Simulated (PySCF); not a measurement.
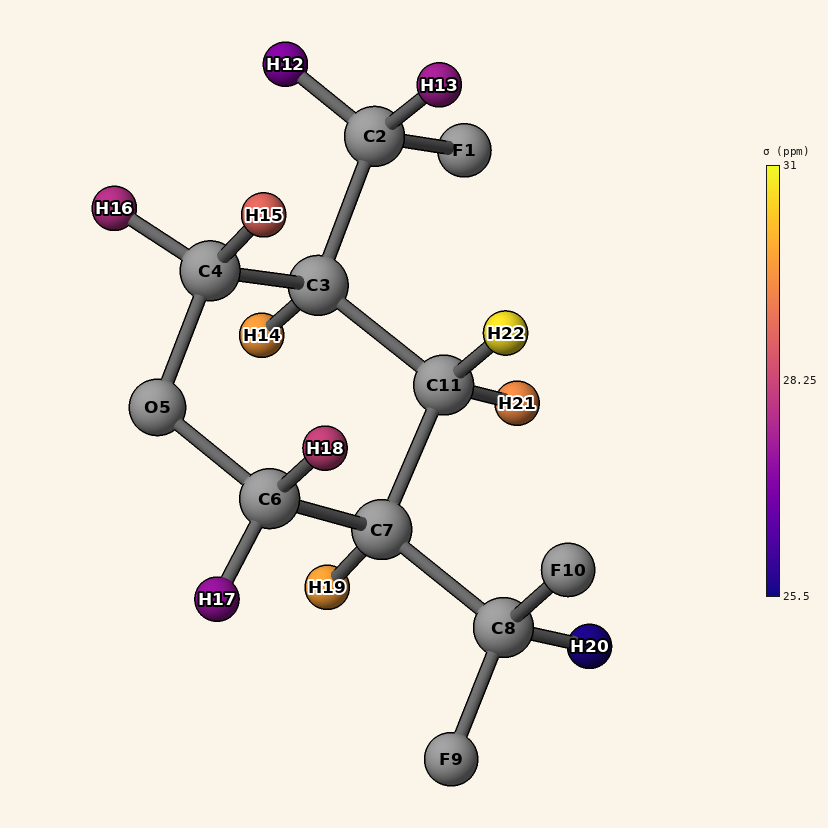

Atoms are coloured by their isotropic NMR shieldings (H only, the others grey). Computed geometry: GFN2-xTB optimisation. No frequency run is at hand to confirm it as a minimum. Properties computed with GIAO PBE0/pcSseg-1 NMR shielding, non-relativistic, gas phase (PySCF 2.14.0).

Which H atom is the most shielded (lowest chemical shift)?

Answer. H22 (30.71 ppm).

Which H atom is the least shielded (highest chemical shift)?

Answer. H20 (25.65 ppm).

How wide is the range of H shifts?

Answer. 5.06 ppm.

List the isotropic NMR shieldings of the H atoms.

```csv
atom,σ (ppm)
H12,27.02
H13,27.53
H14,29.74
H15,28.89
H16,27.84
H17,27.29
H18,28.17
H19,29.84
H20,25.65
H21,29.48
H22,30.71
```

Cost: the PBE0/pcSseg-1 NMR shielding run behind this (22 atoms in its input) took 53 s (wall time) on one thread (processor not recorded).
